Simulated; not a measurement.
# In2S3 (alpha (ferroelectric) quintuple layer): band edges against the vacuum level

Aim: where the band edges of In2S3 (alpha (ferroelectric) quintuple layer) lie below the vacuum, level by level.

Calculated with an electronic-structure code; density functionals and G0W0, plane waves, PAW, Coulomb interaction cut off across the vacuum.

### Step 1. The starting structure

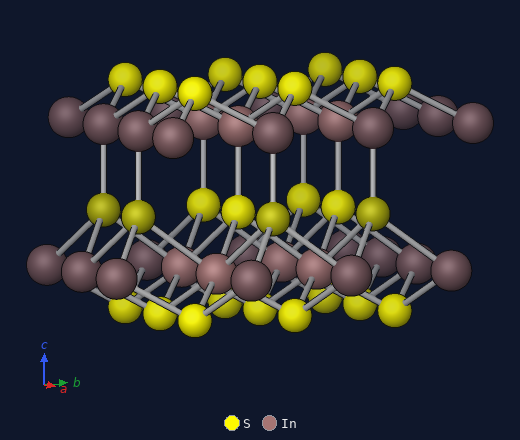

The cell as given, from the side, with the c axis up (sulfur yellow, indium brown). 2×2×1 cells are drawn. Some periodic images of atoms are drawn too.

The cell holds 5 atoms: 3 S and 2 In. Cell: a = 3.928 Å, b = 3.928 Å, c = 36.000 Å, α = 90.0°, β = 90.0°, γ = 120.0°. Vacuum lies along c.

The structure was relaxed with PBE. The runs that relaxed it are not among those shown. The default PAW set here is soft_2. Its files were made with PBE. The Coulomb interaction is cut off across the vacuum.

### Step 2. PBE, 6×6×1 mesh

Levels along a band path, at the cheap level, show where the edges lie and whether the meshes to come will hold them.

This step: DFT, PBE, plane waves, PAW.

The input, input.yaml:

```yaml
crystal:
  lattice:
    - [3.9280832381, 0.0, 0.0]
    - [-1.9640416191, 3.4018198724, 0.0]
    - [0.0, 0.0, 36.0]
  atoms:
    - { symbol: S, position: [0.0, 0.0, 0.5887208904] }
    - { symbol: In, position: [0.3333333333, 0.6666666667, 0.5569093653] }
    - { symbol: S, position: [0.3333333333, 0.6666666667, 0.489955579] }
    - { symbol: In, position: [0.6666666667, 0.3333333333, 0.4447571059] }
    - { symbol: S, position: [0.0, 0.0, 0.4112791096] }
  periodic: [true, true, false]
kpoints:
  mp_grid: { grid: [6, 6, 1] }
  band_path:
    path:
      - [0, 0, 0]
      - [0.5, 0, 0]
      - [0.3333333333333, 0.3333333333333, 0]
      - [0, 0, 0]
    npoints: 10
hamiltonian:
  xc: pbe
scf:
  occupations: { method: fermi_dirac, width: 0.02 }
  n_extra_bands: 5
output:
  eigenvalues: true
  forces: true
  stress: true
  write_density: true
  write_potential: true
  elf: true
  volumetric_format: npy
```

Launch:

```
$ dft run input.yaml --threads 8 --pin off --max-ram 17510MiB --backend cpu --events-out ev --progress --plain --runs-dir out
```

Numbers of over 12 decimals in the logs are rounded to 6 here.

Output:

```text
scf.n_extra_bands = 5 over 22 filled bands (N_el = 44.0): the run solves 27 bands
Engine: dft, x86_64-unknown-linux-gnu
Pseudopotentials: kind: paw
Pseudopotential: S, paw, valence charge 6, recommended cutoff 420 eV (normal), S.paw
Pseudopotential: In, paw, valence charge 13, recommended cutoff 420 eV (normal), In.paw
Functional definition: PBE
  parameter kappa = 0.804
  parameter beta = 0.066725
  exchange = pbe_x(kappa = kappa, mu = beta*pi^2/3)
  correlation = pbe_c(beta = beta)
Crystal: 5 atoms, lattice volume = 481.055 Å³
Basis set: ecut = 420 eV, 9529 PW (Γ), exchange–correlation on 54×54×486 points (8 copies of the dense FFT grid, shifted against one another)
Bands: 27, of which v1, the nominal top of the filled ones, is band 22 counted from 1 (21 counted from 0)
Symmetry: 6 space group operations
Space group: P3m1 (ITA 156), of the structure as read, at distance tolerance 7.8e-5 Å
k-points: 7 of 36 (time reversal used)
Non-local potential: S, projectors of the file, l = 0: 2, l = 1: 2, l = 2: 2
Non-local potential: In, projectors of the file, l = 0: 2, l = 1: 2, l = 2: 2, l = 3: 2
PAW form: soft (Blöchl's): semilocal exchange-correlation on the pseudo side does not see the compensation charge
PAW one-centre angular grid: S, 110 points (default); XC on 64 Gauss nodes
PAW one-centre angular grid: In, 590 points (default); XC on 64 Gauss nodes
Initial density: superposition of atomic densities (neutral atoms: chi_scale 0, normalization atom), corrected by the library's trained network
Initial wavefunctions: pseudopotential atomic-orbital guess
Functional: x = pbe(κ = 0.804, μ = 0.219515), c = pbe(β = 0.066725)
SCF iter   1: F=—  HF=-13904.573551 eV  |F-HF|=—  |Δ(HF+E_count)|=         —  Δρ=6.54e-4  dr2=6.42e-3  ethr=1.77e-3  ⟨swp⟩=13.4  Hψ=1386  notcnv=0
preconditioner: auto → Resta (q_TF=auto, 1.831 Å⁻¹)  ε∞=1.7  [insulator: Δε(μ)=1.194 eV  Ē_g=12.982 eV  σ=0.020 eV  W_gap=1.00  n_scr=20 (ndim 8)  ℏωp=11.2 eV  f_vac=0.723  D(μ)=0.00/eV (n_scr^D=0)  ε∞_Penn≈1.7  vacuum switching on, ρ_ref=1.2e-2 e/Å³]
SCF iter   2: F=—  HF=-13904.574482 eV  |F-HF|=—  |Δ(HF+E_count)|=   9.31e-4  Δρ=5.23e-4  dr2=1.19e-2  ethr=1.46e-5  ⟨swp⟩=4.4  Hψ=610  notcnv=0  defer=7
SCF iter   3: F=—  HF=-13904.573631 eV  |F-HF|=—  |Δ(HF+E_count)|=   8.51e-4  Δρ=2.52e-4  dr2=2.04e-3  ethr=1.46e-5  ⟨swp⟩=3.0  Hψ=248  notcnv=0  defer=7
SCF iter   4: F=—  HF=-13904.573768 eV  |F-HF|=—  |Δ(HF+E_count)|=   1.37e-4  Δρ=9.87e-5  dr2=1.92e-4  ethr=4.63e-6  ⟨swp⟩=2.1  Hψ=213  notcnv=0  defer=7
SCF iter   5: F=—  HF=-13904.573935 eV  |F-HF|=—  |Δ(HF+E_count)|=   1.67e-4  Δρ=4.69e-5  dr2=1.76e-5  ethr=4.35e-7  ⟨swp⟩=3.4  Hψ=353  notcnv=0  defer=7
SCF iter   6: F=—  HF=-13904.574075 eV  |F-HF|=—  |Δ(HF+E_count)|=   1.40e-4  Δρ=2.43e-5  dr2=2.84e-6  ethr=4.00e-8  ⟨swp⟩=3.0  Hψ=347  notcnv=0  defer=7
SCF iter   7: F=—  HF=-13904.574077 eV  |F-HF|=—  |Δ(HF+E_count)|=   1.89e-6  Δρ=7.58e-6  dr2=4.20e-7  ethr=6.46e-9  ⟨swp⟩=2.7  Hψ=398  notcnv=0  defer=7
SCF iter   8: F=-13904.574077 eV  HF=-13904.574077 eV  |F-HF|=1.37e-8  |Δ(HF+E_count)|=   1.37e-7  Δρ=2.61e-6  dr2=4.44e-8  ethr=2.27e-10  ⟨swp⟩=23.6  Hψ=2142  notcnv=0
SCF 1 converged in 8 iterations: F = -13904.574077 eV  dr2 = 4.44e-8
[...]
NSCF: frozen V_eff on 31 k-points
SCF converged after 8 iterations
Free energy (F): -13904.574077 eV
Harris-Foulkes:  -13904.574077 eV  (|F-HF|=1.37e-8)
Internal energy: -13904.574077 eV  (E = F + TS)
E sigma→0 (E₀):  -13904.574077 eV
Fermi energy:    -5.735503 eV
--- Per-component energies (eV) ---
  E_band       = -667.657313
  E_kinetic    = 803.994240
  E_local      = -85674.614693  (includes V_loc(G=0)·N_el)
  E_nonlocal   = 823.068660
  E_hartree    = 42232.880523
  E_xc         = -718.751677
  E_vxc        = -456.921770  (∫ρ·V_xc dr)
  E_paw        = -10115.625249  (= ΣΔE_a)
  E_vpaw       = -628.946403  (= ΣTr[D̂ρ^β])
  E_aug_tail   = 0.000057  (compensation charges beyond the density's cutoff)
  E_ewald      = 38744.474062
  E_smearing   = -0.000000  (= −TS)
  E_closure    = -0.000000  (closes the sum)
  Σ components = -13904.574077   (vs F -13904.574077, Δ=0.00e0)
--- Forces (eV/Å), atoms counted from 1 ---
  atom   1  S     -0.00000000    -0.00000000    -0.00053669
  atom   2  In     0.00000000     0.00000000     0.00270285
  atom   3  S     -0.00000000    -0.00000000    -0.00409657
  atom   4  In     0.00000000    -0.00000000    -0.00029362
  atom   5  S      0.00000000     0.00000000     0.00223511
  max |Σ_I F_I| component: 1.11e-5 eV/Å
--- 2D stress c σ (N/m, compression-positive) ---
        0.032335       0.000000       0.000000
        0.000000       0.032335       0.000000
        0.000000       0.000000       0.000000
  P = ½ c Tr σ = 0.0323 N/m
--- Band table (eV; the first three rows and the last of 7) ---
  k-point 0: bands = [... 18 lower, -6.7151, -6.7151, -6.4116, -6.4116, -5.1723, -3.7083, -2.0899 (-2.0899°), -1.1150, ... 1 higher]
  k-point 1: bands = [... 18 lower, -7.2446, -7.1597, -6.7779, -6.3352, -4.3410, -3.0722, -2.0055 (-2.0055°), -1.2303, ... 1 higher]
  k-point 2: bands = [... 18 lower, -7.8755, -7.7443, -6.8060, -6.4055, -4.0616, -3.4858, -2.6836, -0.9172, ... 1 higher]
  k-point 6: bands = [... 18 lower, -8.3576, -8.2989, -7.6718, -6.4845, -3.4069, -3.2730, -1.8683, -0.9536, ... 1 higher]
  ° read free of the cell's end (the report's vacuum.weakly_bound_levels)
```

It took 2.8 s on 8 threads of Intel Xeon 6975P-C (Granite Rapids), shared host; peak memory 1.1 GiB.

Numbers from this step:

```yaml
filled_bands: 22
gap: 1.163 eV
valence_top_at: k = (0.000, 0.167, 0.000)
conduction_bottom_at: Γ
least_direct_gap: 1.239 eV
cell_height: 36 Å
thickness_between_outer_atoms: 6.388 Å
ionisation_potential_top_face: 5.628 eV
electron_affinity_top_face: 4.465 eV
```

The gap is indirect, with the least direct gap 0.08 eV higher.

Planar mean of the electrostatic potential energy against height above the sheet's middle:

```
height above the sheet's middle (Å)  planar mean of the electrostatic potential energy (eV)
                                -10                                                   0.707
                                 -8                                                   0.707
                                 -6                                                   0.701
                                 -4                                                   -2.36
                                 -2                                                   -12.7
                                  0                                                   -7.50
                                  2                                                   -13.9
                                  4                                                   -3.80
                                  6                                                  -0.714
                                  8                                                  -0.708
                                 10                                                  -0.708
```

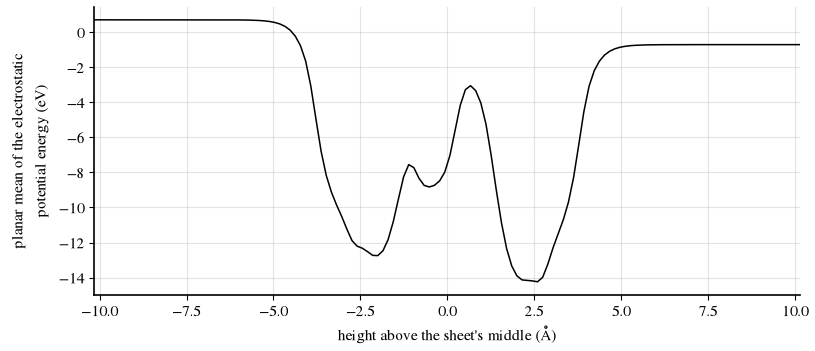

Planar mean of the electrostatic potential energy, plotted against height above the sheet's middle.

### Step 3. HSE06, 3×3×1 mesh

The screened hybrid is the usual rung above semilocal functionals: a quarter of exact exchange, cut off beyond a few ångström.

This step: DFT, HSE06, plane waves, PAW.

Changes to input.yaml since step 2:

```diff
@@ -13,19 +13,18 @@
 kpoints:
-  mp_grid: { grid: [6, 6, 1] }
+  mp_grid: { grid: [3, 3, 1] }
   band_path:
     path:
-      - [0, 0, 0]
-      - [0.5, 0, 0]
-      - [0.3333333333333, 0.3333333333333, 0]
-      - [0, 0, 0]
-    npoints: 10
+      - [0.0, 0.0, 0.0]
+      - [0.5, 0.0, 0.0]
+      - [0.3333333333, 0.3333333333, 0.0]
+      - [0.0, 0.1666666667, 0.0]
+    npoints: 1
 hamiltonian:
-  xc: pbe
+  xc: hse06
 scf:
-  occupations: { method: fermi_dirac, width: 0.02 }
+  occupations: { method: fixed }
   n_extra_bands: 5
+  convergence: { dr2_threshold: 1.0e-10 }
 output:
   eigenvalues: true
-  forces: true
-  stress: true
   write_density: true
```

Output:

```text
[...]
davidson cushion auto → on  (no smearing: the cushion is to keep the highest requested band from converging to the state above it; pin scf.eigensolver.cushion to override)
Crystal: 5 atoms, lattice volume = 481.055 Å³
Basis set: ecut = 420 eV, 9529 PW (Γ)
Bands: 27, of which v1, the nominal top of the filled ones, is band 22 counted from 1 (21 counted from 0)
Symmetry: 6 space group operations
[...]
k-points: 3 of 9 (time reversal used)
[...]
SCF iter   1: F=—  HF=-13904.288051 eV  |F-HF|=—  |Δ(HF+E_count)|=         —  Δρ=1.15e-3  dr2=1.04e-2  ethr=1.77e-3  ⟨swp⟩=10.0  Hψ=421  notcnv=0
[...]
SCF iter   6: F=-13904.295220 eV  HF=-13904.295206 eV  |F-HF|=1.42e-5  |Δ(HF+E_count)|=   1.55e-4  Δρ=4.51e-5  dr2=1.24e-5  ethr=2.13e-8  ⟨swp⟩=5.3  Hψ=481  notcnv=0
[...]
hybrid SCF converged: 2 outer / 15 inner (+6 warm-up), last move |dexx| = 3.84e-7 eV, tail = 6.12e-9 eV
Stability not checked: this state was not tested for a lower state beside it, because the functional holds exact exchange (a hybrid, or Hartree-Fock), whose exchange loop this test does not read (fock_operator; see scf.lower_state_search)
Free energy (F): -13913.965852 eV
Frozen-core exchange: fock
[...]
Internal energy: -13913.965852 eV  (E = F + TS)
E sigma→0 (E₀):  -13913.965852 eV
Fermi energy:    -6.990908 eV
[...]
--- Band table (eV) ---
  k-point 0: bands = [... 18 lower, -7.4076, -7.4076, -6.9909, -6.9909, -4.9138, -3.2868, -1.7362, -1.0542, ... 1 higher]
  k-point 1: bands = [... 18 lower, -8.6060, -8.4874, -7.4304, -7.0202, -3.7356, -3.1186, -2.3824, -0.4974, ... 1 higher]
  k-point 2: bands = [... 18 lower, -9.1504, -9.1290, -8.3043, -7.1051, -3.1126, -2.8531, -1.4549, -0.5706, ... 1 higher]
  the weakly bound empty levels are not read free of the cell's end (exact_exchange)
```

It took 31 s on 8 threads; peak memory 1.3 GiB.

This step gave:

```yaml
gap: 2.019 eV
valence_top_at: k = (0.000, 0.167, 0.000)
conduction_bottom_at: Γ
least_direct_gap: 2.077 eV
cell_height: 36 Å
thickness_between_outer_atoms: 6.388 Å
ionisation_potential_top_face: 6.130 eV
electron_affinity_top_face: 4.111 eV
exact_exchange_fraction: 0.25
```

The gap stands +0.86 eV against PBE.

### Step 4. PBE0, 3×3×1 mesh

PBE0 differs from HSE06 by long-range exchange, so the pair shows what that tail is worth.

This step: DFT, PBE0, plane waves, PAW.

Changes to input.yaml since step 3:

```diff
@@ -22,3 +22,3 @@
 hamiltonian:
-  xc: hse06
+  xc: pbe0
 scf:
@@ -26,3 +26,2 @@
   n_extra_bands: 5
-  convergence: { dr2_threshold: 1.0e-10 }
 output:
```

Output:

```text
[...]
Crystal: 5 atoms, lattice volume = 481.055 Å³
Basis set: ecut = 420 eV, 9529 PW (Γ)
Bands: 27, of which v1, the nominal top of the filled ones, is band 22 counted from 1 (21 counted from 0)
Symmetry: 6 space group operations
[...]
k-points: 3 of 9 (time reversal used)
[...]
SCF iter   1: F=—  HF=-13904.288745 eV  |F-HF|=—  |Δ(HF+E_count)|=         —  Δρ=1.16e-3  dr2=1.05e-2  ethr=1.77e-3  ⟨swp⟩=10.0  Hψ=421  notcnv=0
[...]
Internal energy: -13913.147228 eV  (E = F + TS)
E sigma→0 (E₀):  -13913.147228 eV
Fermi energy:    -7.363832 eV
[...]
--- Band table (eV) ---
  k-point 0: bands = [... 18 lower, -7.7915, -7.7915, -7.3638, -7.3638, -4.5884, -2.9398, -1.3931, -0.8789, ... 1 higher]
  k-point 1: bands = [... 18 lower, -8.9913, -8.8782, -7.8081, -7.3958, -3.3940, -2.7690, -2.0373, -0.1505, ... 1 higher]
  k-point 2: bands = [... 18 lower, -9.5483, -9.5307, -8.6784, -7.4844, -2.7713, -2.5002, -1.0923, -0.2196, ... 1 higher]
  the weakly bound empty levels are not read free of the cell's end (exact_exchange)
[key lines of the parts left out:]
Free energy (F): -13913.147228 eV
```

Elapsed: 42 s, on 8 threads; peak memory 1.3 GiB; 3.3 min of CPU time.

Numbers from this step:

* gap: 2.708 eV
* valence top at: k = (0.000, 0.167, 0.000)
* conduction bottom at: Γ
* least direct gap: 2.775 eV
* ionisation potential (top face): 6.483 eV
* electron affinity (top face): 3.775 eV

The gap stands +1.55 eV against PBE.

### Step 5. G0W0@PBE, 116 bands, 6×6×1 mesh

Now the one-shot GW correction: screening in the RPA, then the self-energy of the levels asked for.

This step: G0W0 on PBE, plane waves, PAW.

The input, input.yaml:

```yaml
crystal:
  lattice:
    - [3.9280832381, 0.0, 0.0]
    - [-1.9640416191, 3.4018198724, 0.0]
    - [0.0, 0.0, 36.0]
  atoms:
    - { symbol: S, position: [0.0, 0.0, 0.5887208904] }
    - { symbol: In, position: [0.3333333333, 0.6666666667, 0.5569093653] }
    - { symbol: S, position: [0.3333333333, 0.6666666667, 0.489955579] }
    - { symbol: In, position: [0.6666666667, 0.3333333333, 0.4447571059] }
    - { symbol: S, position: [0.0, 0.0, 0.4112791096] }
  periodic: [true, true, false]
kpoints:
  mp_grid: { grid: [6, 6, 1] }
hamiltonian:
  xc: pbe
scf:
  occupations: { method: fixed }
gw:
  n_empty_bands: 94
  ecut_chi: 19.5
  qp_bands: [v2, c2]
  qp_kpoints: band_edges
  screening: { model: contour_deformation }
```

Output:

```text
[...]
Crystal: 5 atoms, lattice volume = 481.055 Å³
Basis set: ecut = 420 eV, 9529 PW (Γ)
Bands: 27, of which v1, the nominal top of the filled ones, is band 22 counted from 1 (21 counted from 0)
Symmetry: 6 space group operations
[...]
k-points: 7 of 36 (time reversal used)
[...]
5    24     -3.3843    -9.5928    -2.8818   -13.7563  0.7733    -2.0380    -2.1026  root
     6    21     -7.6717   -17.7181     2.6122   -14.8820  0.7277    -7.8982    -7.8956  root
     6    22     -6.4844   -17.7127     2.7834   -14.7092  0.7275    -6.7063    -6.7046  root
     6    23     -3.4069    -8.8272    -2.8693   -12.8605  0.7774    -2.1796    -2.2430  root ?
     6    24     -3.2731   -10.5175    -3.0875   -15.1146  0.7668    -1.6592    -1.7635  root ?
[key lines of the parts left out:]
SCF converged after 8 iterations
Free energy (F): -13904.574140 eV
Fermi energy:    -6.335244 eV
```

Wall time 17 s (8 threads); peak memory 2 GiB.

This step gave:

```
bands summed                                 : 116
plane waves in the screening matrix          : 115
G0W0 gap on the mesh                         : 2.379 eV
k of the valence top                         : 0, 0.1667, 0
k of the conduction bottom                   : 0, 0, 0
starting gap on the mesh                     : 1.163 eV
least direct G0W0 gap on the computed points : 2.455 eV
```

The gap on the mesh goes from 1.16 eV to 2.38 eV, a correction of +1.22 eV. Between the two edge states, bare exchange in place of the xc potential would open the gap by 6.11 eV, and correlation takes back 4.89 eV.

### Step 6. G0W0@PBE, 288 bands, 6×6×1 mesh

Another rung: the empty bands reach about as high as the screening cutoff, so the two stay in balance.

Changes to input.yaml since step 5:

```diff
@@ -19,4 +19,4 @@
 gw:
-  n_empty_bands: 94
-  ecut_chi: 19.5
+  n_empty_bands: 266
+  ecut_chi: 39.0
   qp_bands: [v2, c2]
```

Output:

```text
[...]
Crystal: 5 atoms, lattice volume = 481.055 Å³
Basis set: ecut = 420 eV, 9529 PW (Γ)
Bands: 27, of which v1, the nominal top of the filled ones, is band 22 counted from 1 (21 counted from 0)
Symmetry: 6 space group operations
[...]
k-points: 7 of 36 (time reversal used)
[...]
5    24     -3.3843    -9.5928    -3.1883   -13.7563  0.7653    -2.3756    -2.4092  root
     6    21     -7.6717   -17.7181     2.4497   -14.8820  0.7210    -8.0655    -8.0581  root
     6    22     -6.4844   -17.7127     2.6178   -14.7092  0.7179    -6.8756    -6.8702  root
     6    23     -3.4069    -8.8272    -3.1515   -12.8605  0.7705    -2.5005    -2.5251  root
     6    24     -3.2731   -10.5175    -3.4349   -15.1146  0.7577    -2.0429    -2.1109  root ?
[key lines of the parts left out:]
SCF converged after 8 iterations
Free energy (F): -13904.574140 eV
Fermi energy:    -6.335244 eV
```

The job ended after 74 s (8 threads; peak memory 5.9 GiB; 6.6 min of CPU time).

This step gave:

| Quantity | Value |
| --- | --- |
| bands summed | 288 |
| plane waves in the screening matrix | 217 |
| G0W0 gap on the mesh | 2.292 eV |
| k of the valence top | 0, 0.1667, 0 |
| k of the conduction bottom | 0, 0, 0 |
| starting gap on the mesh | 1.163 eV |
| least direct G0W0 gap on the computed points | 2.367 eV |

Against the run with 6×6×1 mesh, 94 empty bands, screening to 19.5 eV, the gap moves by −0.09 eV.

(Continued in part 2 of 2.)

[Paths, hosts, dates, memory and timing lines, banners, echoed tables and standing remarks are left out of the program output.]

[Logs are printed without paths, hosts, clocks, repeated set-up lines and the standing remarks that a program may print on its own settings, such as how far it seeks lower states.]

[Runs of the session that timed out or met a known fault of the program may be left out.]

[Cells called generated may have been cut or substituted from an entry of the Crystallography Open Database or the Materials Project.]

[Hosts, paths, dates, database ids (printed as entryN), source tags and the programs' standing remarks are cut or masked in the printed files.]
